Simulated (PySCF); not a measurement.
## B$_{2}$H$_{5}$ (charge −1): geometry relaxation (part 4 of 4)

The same run, continued: B$_{2}$H$_{5}$, charge −1; MP2/6-31G*, RHF (PySCF 2.14.0). The geometry comes from this level: GFN2-xTB.

Geometry of the input (Å):
```
B  0.2100  -0.8136  0.4743
B  -0.1199  0.6135  -0.3494
H  1.2622  -1.1283  0.9690
H  -0.6063  -1.6782  0.6575
H  -0.5315  0.3716  -1.4951
H  -1.0422  1.2301  0.2075
H  0.8278  1.4050  -0.4638
```

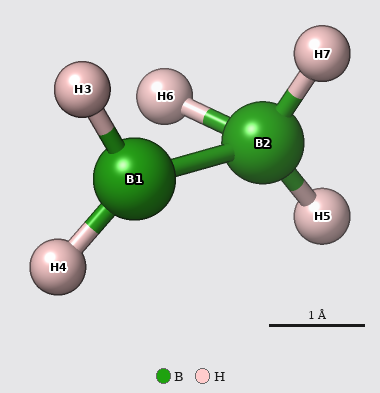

Figure 1. The geometry at step 13 of the log (ball-and-stick view, seen at a tilt; atoms are numbered from 1 in the order of the input).

## Trajectory as extended XYZ (Å, eV, eV/Å), 26 frames, from step=0 to step=25
```
7
Properties=species:S:1:pos:R:3:forces:R:3 step=0 energy=-1425.29176
B     0.2100   -0.8136    0.4743   -0.0728   0.3083  -0.1533
B    -0.1199    0.6135   -0.3494    0.1017   0.6610  -0.3269
H     1.2622   -1.1283    0.9690    0.3879  -0.1346   0.1857
H    -0.6063   -1.6782    0.6575   -0.3304  -0.3323   0.0573
H    -0.5315    0.3716   -1.4951   -0.0533  -0.1705   0.0860
H    -1.0422    1.2301    0.2075   -0.0449  -0.1857   0.0710
H     0.8278    1.4050   -0.4638    0.0119  -0.1462   0.0803
7
Properties=species:S:1:pos:R:3:forces:R:3 step=1 energy=-1425.31518
B     0.2141   -0.8029    0.4717   -0.0349   0.0208  -0.0234
B    -0.1146    0.6323   -0.3579    0.0844   0.2465  -0.1110
H     1.2751   -1.1399    0.9792    0.0186  -0.0176   0.0183
H    -0.6246   -1.6751    0.6495   -0.0176  -0.0191   0.0050
H    -0.5372    0.3555   -1.4902   -0.0195  -0.0800   0.0427
H    -1.0476    1.2144    0.2151   -0.0177  -0.0847   0.0374
H     0.8349    1.4157   -0.4674   -0.0134  -0.0659   0.0309
7
Properties=species:S:1:pos:R:3:forces:R:3 step=2 energy=-1425.31867
B     0.2162   -0.7947    0.4678   -0.0121  -0.0369   0.0147
B    -0.1090    0.6425   -0.3623    0.0419   0.0209  -0.0065
H     1.2731   -1.1452    0.9825   -0.0213   0.0124  -0.0094
H    -0.6308   -1.6639    0.6419    0.0178   0.0279  -0.0089
H    -0.5392    0.3403   -1.4840   -0.0080  -0.0101   0.0033
H    -1.0489    1.1985    0.2239   -0.0073  -0.0121   0.0087
H     0.8386    1.4224   -0.4698   -0.0110  -0.0021  -0.0019
7
Properties=species:S:1:pos:R:3:forces:R:3 step=3 energy=-1425.31887
B     0.2165   -0.7939    0.4673    0.0020  -0.0121   0.0071
B    -0.1066    0.6436   -0.3628    0.0151  -0.0118   0.0014
H     1.2714   -1.1454    0.9834   -0.0084   0.0043  -0.0008
H    -0.6321   -1.6604    0.6395    0.0047   0.0129  -0.0062
H    -0.5397    0.3372   -1.4823   -0.0050   0.0030  -0.0014
H    -1.0481    1.1939    0.2264   -0.0037   0.0003   0.0032
H     0.8387    1.4249   -0.4715   -0.0047   0.0035  -0.0033
7
Properties=species:S:1:pos:R:3:forces:R:3 step=4 energy=-1425.31893
B     0.2178   -0.7935    0.4672    0.0007  -0.0004   0.0009
B    -0.1051    0.6434   -0.3632    0.0040  -0.0128  -0.0021
H     1.2702   -1.1468    0.9859    0.0024   0.0047   0.0033
H    -0.6326   -1.6576    0.6372   -0.0052  -0.0021  -0.0026
H    -0.5409    0.3364   -1.4817   -0.0021   0.0053   0.0003
H    -1.0473    1.1911    0.2281    0.0005   0.0015   0.0027
H     0.8379    1.4270   -0.4735   -0.0003   0.0039  -0.0024
7
Properties=species:S:1:pos:R:3:forces:R:3 step=5 energy=-1425.31897
B     0.2181   -0.7939    0.4670    0.0037   0.0095  -0.0032
B    -0.1039    0.6427   -0.3637   -0.0062  -0.0080  -0.0088
H     1.2695   -1.1457    0.9884    0.0031  -0.0009   0.0075
H    -0.6333   -1.6570    0.6353   -0.0040  -0.0077  -0.0004
H    -0.5423    0.3370   -1.4816   -0.0013   0.0057   0.0013
H    -1.0457    1.1891    0.2298    0.0024   0.0015   0.0035
H     0.8376    1.4278   -0.4752    0.0024  -0.0001   0.0001
7
Properties=species:S:1:pos:R:3:forces:R:3 step=6 energy=-1425.31908
B     0.2194   -0.7946    0.4665    0.0015   0.0203  -0.0100
B    -0.1012    0.6406   -0.3661   -0.0191   0.0046  -0.0233
H     1.2669   -1.1429    0.9974    0.0031  -0.0049   0.0139
H    -0.6339   -1.6562    0.6296    0.0005  -0.0175   0.0034
H    -0.5475    0.3401   -1.4822    0.0000   0.0050   0.0046
H    -1.0409    1.1840    0.2350    0.0068  -0.0004   0.0071
H     0.8372    1.4290   -0.4802    0.0071  -0.0072   0.0044
7
Properties=species:S:1:pos:R:3:forces:R:3 step=7 energy=-1425.30965
B     0.2787   -0.8180    0.4471   -0.6640   0.7682  -0.4750
B     0.0014    0.5318   -0.4856    0.0171   0.7464  -0.4415
H     1.0528   -0.9513    1.3697    0.0839  -0.1122   0.0591
H    -0.6046   -1.6403    0.3632    0.0768  -0.4994   0.3471
H    -0.7732    0.4941   -1.4444    0.0867  -0.3742   0.0021
H    -0.7574    0.9403    0.4495    0.2169  -0.3801   0.2842
H     0.8023    1.4433   -0.6996    0.1826  -0.1488   0.2239
7
Properties=species:S:1:pos:R:3:forces:R:3 step=8 energy=-1425.32557
B     0.2502   -0.8080    0.4542   -0.2084   0.3309  -0.2340
B    -0.0451    0.5880   -0.4268   -0.1214   0.3010  -0.3060
H     1.1797   -1.0573    1.2014   -0.0031  -0.0490   0.1055
H    -0.6312   -1.6460    0.4931    0.0807  -0.2508   0.1317
H    -0.6692    0.4169   -1.4798    0.0430  -0.0951   0.0524
H    -0.9090    1.0625    0.3520    0.1107  -0.1196   0.1489
H     0.8246    1.4438   -0.5941    0.0984  -0.1174   0.1016
7
Properties=species:S:1:pos:R:3:forces:R:3 step=9 energy=-1425.35341
B     0.2268   -0.8019    0.4412   -0.0551   0.1830  -0.1200
B    -0.0522    0.5928   -0.4422   -0.0618   0.0649  -0.2609
H     1.1614   -1.0085    1.2003   -0.0501  -0.0434   0.1115
H    -0.6186   -1.6820    0.5048    0.0821  -0.0841   0.0565
H    -0.6765    0.4275   -1.4932    0.0000   0.0192   0.0445
H    -0.8890    1.0524    0.3720    0.0509  -0.0654   0.1210
H     0.8481    1.4196   -0.5829    0.0340  -0.0742   0.0474
7
Properties=species:S:1:pos:R:3:forces:R:3 step=10 energy=-1425.38055
B     0.2073   -0.7838    0.4176   -0.0076  -0.1088   0.0681
B    -0.0651    0.5959   -0.4826    0.2359  -0.2495  -0.1066
H     1.1057   -0.9434    1.2383   -0.0491   0.1368   0.0210
H    -0.5779   -1.7211    0.5081   -0.0429   0.0567  -0.0769
H    -0.7105    0.4676   -1.5194   -0.0519   0.1122   0.0513
H    -0.8373    1.0100    0.4172   -0.0229  -0.0329   0.1077
H     0.8778    1.3748   -0.5792   -0.0614   0.0854  -0.0646
7
Properties=species:S:1:pos:R:3:forces:R:3 step=11 energy=-1425.40925
B     0.1837   -0.7836    0.3861   -0.0146   0.0160   0.3496
B    -0.0606    0.5839   -0.5230    0.4317  -0.4445  -0.1884
H     1.0313   -0.8284    1.2763   -0.0454   0.0680  -0.0703
H    -0.5550   -1.7584    0.5094   -0.0726   0.1492  -0.1703
H    -0.7474    0.5264   -1.5318   -0.1093   0.1592   0.0236
H    -0.7574    0.9265    0.4707   -0.0658  -0.1200   0.1489
H     0.9055    1.3336   -0.5877   -0.1240   0.1721  -0.0931
7
Properties=species:S:1:pos:R:3:forces:R:3 step=12 energy=-1425.16493
B     0.1247   -0.7635    0.3047    0.0168   0.1719   1.3906
B    -0.0390    0.5400   -0.6403    1.0967  -0.5299  -0.6748
H     0.7383   -0.4559    1.3313    0.9861  -0.8628  -0.2432
H    -0.5001   -1.8023    0.5448   -0.3661   0.4431  -0.3554
H    -0.8474    0.7533   -1.5069   -0.2489   0.0103  -0.1121
H    -0.4446    0.5042    0.5769   -1.1353   0.2234  -0.0437
H     0.9680    1.2242   -0.6104   -0.3493   0.5440   0.0384
7
Properties=species:S:1:pos:R:3:forces:R:3 step=13 energy=-1425.45560
B     0.1507   -0.7763    0.3440   -0.1362   0.4061   0.8665
B    -0.0405    0.5556   -0.5885    0.7877  -0.4995  -0.4815
H     0.8950   -0.6384    1.3155    0.2080  -0.2520  -0.2333
H    -0.5407   -1.7801    0.5217   -0.1671   0.2751  -0.2513
H    -0.7986    0.6368   -1.5314   -0.1955   0.1133  -0.0136
H    -0.6020    0.7135    0.5443   -0.2708  -0.3398   0.1488
H     0.9361    1.2890   -0.6057   -0.2261   0.2967  -0.0357
7
Properties=species:S:1:pos:R:3:forces:R:3 step=14 energy=-1425.51604
B     0.1241   -0.7619    0.3382    0.1084   0.2364   1.0247
B     0.0032    0.5171   -0.6347    0.8613  -0.1840  -0.8297
H     0.8461   -0.5338    1.3056    0.5024  -0.7052  -0.1555
H    -0.6073   -1.7293    0.5457   -0.1106   0.3335  -0.2363
H    -0.8091    0.7206   -1.5014   -0.3555  -0.0438  -0.0991
H    -0.4808    0.4691    0.5659   -0.7981   0.1560   0.1377
H     0.9238    1.3182   -0.6193   -0.2079   0.2071   0.1582
7
Properties=species:S:1:pos:R:3:forces:R:3 step=15 energy=-1425.61219
B     0.1549   -0.7571    0.4282   -0.0680   0.4859   0.0017
B     0.1176    0.4685   -0.6054   -0.1763   0.8036  -1.1464
H     1.0066   -0.7416    1.2912   -0.1170  -0.3285   0.2831
H    -0.7696   -1.5441    0.4878    0.2690  -0.3379   0.0669
H    -0.7324    0.6578   -1.4459   -0.5407  -0.4687  -0.2055
H    -0.5552    0.4178    0.5429    0.1077   0.1542   0.3724
H     0.7781    1.4987   -0.6987    0.5251  -0.3086   0.6278
7
Properties=species:S:1:pos:R:3:forces:R:3 step=16 energy=-1425.75735
B     0.1608   -0.7153    0.4231   -0.1565   0.1484  -0.1556
B     0.0489    0.5186   -0.6286    0.3980   0.0140  -0.4201
H     0.9625   -0.7699    1.3427   -0.0003   0.1329  -0.0405
H    -0.6551   -1.6237    0.4595   -0.0843   0.0959   0.0367
H    -0.8096    0.6128   -1.4961   -0.0173  -0.0955   0.1408
H    -0.5551    0.5301    0.5503   -0.0469  -0.2634   0.3167
H     0.8475    1.4473   -0.6508   -0.0927  -0.0323   0.1219
7
Properties=species:S:1:pos:R:3:forces:R:3 step=17 energy=-1425.75869
B     0.1500   -0.6921    0.4114    0.2209  -0.7207   0.0763
B     0.0685    0.5093   -0.6587    0.2903   0.0417  -0.3086
H     0.9471   -0.7329    1.3359    0.0750   0.0358  -0.0946
H    -0.6812   -1.5839    0.4636   -0.0257  -0.0105  -0.0292
H    -0.8252    0.6215   -1.4840    0.0125  -0.0247   0.0797
H    -0.5036    0.4266    0.5605   -0.4960   0.6409   0.2583
H     0.8444    1.4515   -0.6287   -0.0771   0.0374   0.0180
7
Properties=species:S:1:pos:R:3:forces:R:3 step=18 energy=-1425.78776
B     0.1524   -0.7104    0.4118   -0.0455   0.0394   0.0959
B     0.0755    0.5058   -0.6479    0.0469   0.0677  -0.1940
H     0.9584   -0.7350    1.3267    0.0313  -0.0391  -0.0033
H    -0.6824   -1.5984    0.4604   -0.0040  -0.0064   0.0086
H    -0.8115    0.6027   -1.4804    0.0006  -0.0080  -0.0040
H    -0.5366    0.4823    0.5624   -0.0269  -0.0609   0.0723
H     0.8442    1.4530   -0.6330   -0.0025   0.0072   0.0246
7
Properties=species:S:1:pos:R:3:forces:R:3 step=19 energy=-1425.78933
B     0.1511   -0.7092    0.4150   -0.0318   0.0649   0.0066
B     0.0778    0.5063   -0.6527    0.0319  -0.0090  -0.0720
H     0.9625   -0.7396    1.3256    0.0121  -0.0201  -0.0070
H    -0.6860   -1.5954    0.4638    0.0072  -0.0081   0.0029
H    -0.8108    0.6047   -1.4834    0.0028  -0.0082  -0.0001
H    -0.5369    0.4763    0.5630   -0.0231  -0.0179   0.0564
H     0.8423    1.4570   -0.6314    0.0009  -0.0015   0.0132
7
Properties=species:S:1:pos:R:3:forces:R:3 step=20 energy=-1425.78993
B     0.1483   -0.7051    0.4171   -0.0082   0.0021  -0.0008
B     0.0798    0.5052   -0.6563    0.0080  -0.0044  -0.0085
H     0.9653   -0.7411    1.3225    0.0005  -0.0046  -0.0008
H    -0.6877   -1.5924    0.4650    0.0072  -0.0092   0.0010
H    -0.8091    0.6031   -1.4862    0.0013   0.0026  -0.0034
H    -0.5391    0.4733    0.5665   -0.0099   0.0111   0.0173
H     0.8424    1.4571   -0.6287    0.0011   0.0023  -0.0048
7
Properties=species:S:1:pos:R:3:forces:R:3 step=21 energy=-1425.78999
B     0.1471   -0.7044    0.4180    0.0011  -0.0010  -0.0079
B     0.0799    0.5051   -0.6567    0.0052  -0.0051   0.0036
H     0.9650   -0.7415    1.3227   -0.0007   0.0012  -0.0001
H    -0.6864   -1.5944    0.4651    0.0009   0.0013   0.0009
H    -0.8084    0.6035   -1.4871   -0.0011   0.0005  -0.0018
H    -0.5398    0.4748    0.5678   -0.0057   0.0028   0.0070
H     0.8427    1.4569   -0.6297    0.0003   0.0004  -0.0017
7
Properties=species:S:1:pos:R:3:forces:R:3 step=22 energy=-1425.78999
B     0.1470   -0.7044    0.4179    0.0007  -0.0008  -0.0005
B     0.0800    0.5049   -0.6566   -0.0005   0.0008   0.0002
H     0.9649   -0.7414    1.3225   -0.0002   0.0002   0.0005
H    -0.6863   -1.5944    0.4651    0.0000   0.0000   0.0003
H    -0.8081    0.6034   -1.4874    0.0003   0.0005  -0.0002
H    -0.5404    0.4750    0.5683   -0.0004  -0.0005   0.0006
H     0.8429    1.4568   -0.6299    0.0002  -0.0003  -0.0008
7
Properties=species:S:1:pos:R:3:forces:R:3 step=23 energy=-1425.78999
B     0.1470   -0.7044    0.4179    0.0001  -0.0001   0.0001
B     0.0800    0.5050   -0.6565   -0.0001   0.0004   0.0000
H     0.9648   -0.7413    1.3226   -0.0001   0.0001   0.0001
H    -0.6863   -1.5944    0.4652   -0.0001   0.0000   0.0000
H    -0.8081    0.6035   -1.4874    0.0001   0.0001   0.0000
H    -0.5404    0.4750    0.5683   -0.0001  -0.0004   0.0001
H     0.8430    1.4567   -0.6300    0.0001  -0.0001  -0.0002
7
Properties=species:S:1:pos:R:3:forces:R:3 step=24 energy=-1425.78999
B     0.1470   -0.7044    0.4178    0.0000   0.0000   0.0001
B     0.0800    0.5050   -0.6565    0.0000   0.0001   0.0000
H     0.9648   -0.7413    1.3226    0.0000   0.0000   0.0000
H    -0.6863   -1.5944    0.4652    0.0000   0.0000   0.0000
H    -0.8081    0.6036   -1.4874    0.0000   0.0000   0.0000
H    -0.5405    0.4749    0.5683    0.0000  -0.0001   0.0000
H     0.8430    1.4567   -0.6300    0.0000   0.0000   0.0000
7
Properties=species:S:1:pos:R:3:forces:R:3 step=25 energy=-1425.78999
B     0.1470   -0.7044    0.4179    0.0000   0.0000   0.0000
B     0.0800    0.5050   -0.6565    0.0000   0.0000   0.0000
H     0.9648   -0.7413    1.3226    0.0000   0.0000   0.0000
H    -0.6863   -1.5944    0.4652    0.0000   0.0000   0.0000
H    -0.8081    0.6036   -1.4874    0.0000   0.0000   0.0000
H    -0.5405    0.4749    0.5683    0.0000   0.0000   0.0000
H     0.8430    1.4567   -0.6300    0.0000   0.0000   0.0000
```

## Results in brief

```tsv
quantity	value
outcome	converged
total energy	−52.396816 hartree
SCF energy	−52.214204 hartree
correlation energy	−0.182612 hartree
basis functions	38
HOMO of the SCF reference	−2.81 eV
LUMO of the SCF reference	10.83 eV
hardware	1 thread of Arm Neoverse V2, 24 GiB of memory available, shared host
wall time	19 s
peak memory	0.16 GiB
```

Also noted for this run: dipole of an ion depends on the origin.
